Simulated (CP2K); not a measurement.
# C3H4F2 (SMILES C/C(F)=C\F) at GFN1-xTB

What is the vertical ionisation energy of C3H4F2 at GFN1-xTB? 

The results are computed with CP2K 2026.2.

1 further run of the same task is left out (set aside as unsound or not needed).

**1. The molecule**

C3H4F2 has 9 atoms, charge 0, and is taken as a singlet. SMILES: `C/C(F)=C\F`. The shape is that of a PBE0-D4/def2-TZVP optimisation.

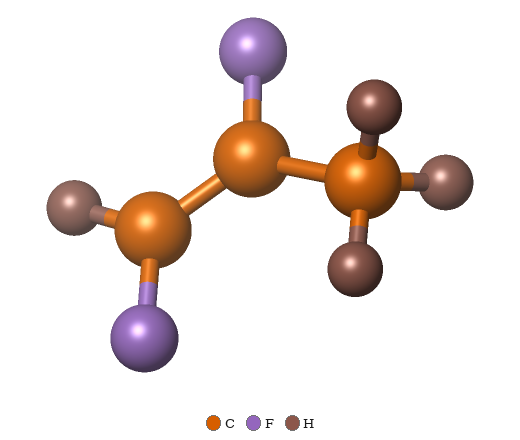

Viewed from a chosen angle; carbon orange, fluorine purple, hydrogen brown.

**2. A single-point energy at GFN1-xTB**

File gas.inp:

```
&GLOBAL
  PROJECT_NAME gas
  RUN_TYPE ENERGY
  PRINT_LEVEL MEDIUM
&END GLOBAL

&FORCE_EVAL
  METHOD QS
  &DFT
    CHARGE 0
    MULTIPLICITY 1
    &QS
      METHOD XTB
      EPS_DEFAULT 1.0E-10
      &XTB
        GFN_TYPE 1
        CHECK_ATOMIC_CHARGES F
      &END XTB
    &END QS
    # isolated system
    &POISSON
      PERIODIC NONE
      POISSON_SOLVER ANALYTIC
    &END POISSON
    &SCF
      SCF_GUESS ATOMIC
      EPS_SCF 1.0E-07
      MAX_SCF 50
      &OT ON
        MINIMIZER DIIS
        PRECONDITIONER FULL_SINGLE_INVERSE
      &END OT
      &OUTER_SCF
        EPS_SCF 1.0E-07
        MAX_SCF 10
      &END OUTER_SCF
    &END SCF
    # extra output
    &PRINT
      &MOMENTS
        PERIODIC F
        REFERENCE COM
        MAX_MOMENT 1
      &END MOMENTS
      &MO_CUBES
        NLUMO 3
        NHOMO -1
        WRITE_CUBE F
      &END MO_CUBES
      &HIRSHFELD OFF
      &END HIRSHFELD
    &END PRINT
  &END DFT
  &SUBSYS
    # vacuum box
    &CELL
      ABC [angstrom] 19.3 19.7 19.2
      PERIODIC NONE
    &END CELL
    &COORD
      C     -0.083600    -0.905600    -0.707100
      C      0.463600     0.193800     0.110900
      F      1.803900     0.306600     0.067200
      C     -0.190800     1.061800     0.864700
      F     -1.525900     1.018200     0.962800
      H     -1.168900    -0.934100    -0.623300
      H      0.324300    -1.864700    -0.376800
      H      0.189000    -0.770100    -1.757300
      H      0.276900     1.847900     1.441900
    &END COORD
    &TOPOLOGY
      &CENTER_COORDINATES
      &END CENTER_COORDINATES
    &END TOPOLOGY
  &END SUBSYS
&END FORCE_EVAL
```

Started as:

```sh
OMP_NUM_THREADS=1 cp2k.psmp -i gas.inp > gas.out 2>&1
```

Log:

```text
CP2K| version string:                                       CP2K version 2026.2
[...]
 GLOBAL| Method name                                                        CP2K
[...]
 GLOBAL| Run type                                                         ENERGY
[...]
                             - Atoms:                                          9
[...]
                             - Spherical basis functions:                     28
[...]
 Number of electrons:                                                         30
[...]
     1 OT DIIS     0.80E-01    0.0     0.06632621       -18.6862488962 -1.87E+01
[...]
    13 OT DIIS     0.80E-01    0.0     0.00000007       -18.7552433186 -2.41E-12
  *** SCF run converged in    13 steps ***
[...]
 TB_DIPOLE| Moment [Debye]         -0.14203777      -0.66557845      -0.51407716
 TB_DIPOLE| Derivative [a.u.]       0.00000000       0.00000000       0.00000000
[...]
 ENERGY| Total FORCE_EVAL ( QS ) energy [hartree]            -18.755243318604034
[...]
```

Run time: 0.36 s. Hardware: 1 thread of Arm Neoverse V2, shared host.

**3. The doublet cation, same level**

File job.inp:

```
&GLOBAL
 PROJECT_NAME job
 RUN_TYPE ENERGY
 PRINT_LEVEL MEDIUM
&END GLOBAL

&FORCE_EVAL
 METHOD Quickstep
 &DFT
  CHARGE 1
  MULTIPLICITY 2
  UKS T
  &QS
   METHOD XTB
   EPS_DEFAULT 1.0E-10
   &XTB
    GFN_TYPE 1
    CHECK_ATOMIC_CHARGES F
   &END XTB
  &END QS
  &POISSON
   PERIODIC NONE
   POISSON_SOLVER ANALYTIC
  &END POISSON
  &SCF
   SCF_GUESS ATOMIC
   EPS_SCF 1.0E-07
   MAX_SCF 50
   &OT ON
    MINIMIZER DIIS
    PRECONDITIONER FULL_SINGLE_INVERSE
   &END OT
   &OUTER_SCF
    EPS_SCF 1.0E-07
    MAX_SCF 10
   &END OUTER_SCF
  &END SCF
  &PRINT
   &MOMENTS
    PERIODIC F
    REFERENCE COM
    MAX_MOMENT 1
   &END MOMENTS
   &MO_CUBES
    NLUMO 3
    NHOMO -1
    WRITE_CUBE F
   &END MO_CUBES
   &HIRSHFELD OFF
   &END HIRSHFELD
  &END PRINT
 &END DFT
 &SUBSYS
  &CELL
   ABC [angstrom] 19.3 19.7 19.2
   PERIODIC NONE
  &END CELL
  &COORD
   C     -0.083600    -0.905600    -0.707100
   C      0.463600     0.193800     0.110900
   F      1.803900     0.306600     0.067200
   C     -0.190800     1.061800     0.864700
   F     -1.525900     1.018200     0.962800
   H     -1.168900    -0.934100    -0.623300
   H      0.324300    -1.864700    -0.376800
   H      0.189000    -0.770100    -1.757300
   H      0.276900     1.847900     1.441900
  &END COORD
  &TOPOLOGY
   &CENTER_COORDINATES
   &END CENTER_COORDINATES
  &END TOPOLOGY
 &END SUBSYS
&END FORCE_EVAL
```

Started as:

```sh
OMP_NUM_THREADS=1 cp2k.psmp -i job.inp -o job.out
```

Log:

```text
CP2K| version string:                                       CP2K version 2026.2
[...]
 GLOBAL| Method name                                                        CP2K
[...]
 GLOBAL| Run type                                                         ENERGY
[...]
                             - Atoms:                                          9
[...]
                             - Spherical basis functions:                     28
[...]
 Number of electrons:                                                         15
[...]
     1 OT DIIS     0.80E-01    0.0     0.06763613       -17.9770103879 -1.80E+01
[...]
    22 OT DIIS     0.80E-01    0.0     0.00000006       -18.1783432132 -1.76E-12
  *** SCF run converged in    22 steps ***
[...]
 TB_DIPOLE| Moment [Debye]         -0.34831751      -1.20505246      -0.92108598
 TB_DIPOLE| Derivative [a.u.]       0.00000000       0.00000000       0.00000000
[...]
 ENERGY| Total FORCE_EVAL ( QS ) energy [hartree]            -18.178343213211999
[...]
```

It took 0.52 s on 1 thread of Arm Neoverse V2, shared host.

**4. Outcome**

At GFN1-xTB:

| quantity | value |
| --- | --- |
| singlet C3H4F2: total energy | -18.75524 Eh |
| singlet C3H4F2: dipole moment (from atomic charges alone) | 0.85 D |
| singlet C3H4F2: HOMO energy | -11.90 eV |
| singlet C3H4F2: dispersion energy | -5.67 kJ/mol |
| doublet cation: total energy | -18.17834 Eh |
| doublet cation: HOMO energy (highest over α and β) | -19.42 eV |
| doublet cation: dispersion energy | -5.67 kJ/mol |
| vertical ionisation energy (to the doublet cation) | 15.698 eV |

In words: Removing an electron at fixed nuclei costs 15.70 eV (362 kcal/mol). xTB total energies overstate such differences by several eV unless an empirical shift is taken off; none is applied here. The dipole (singlet C3H4F2) comes from point charges on the atoms alone, without atomic dipoles, so it is partial.
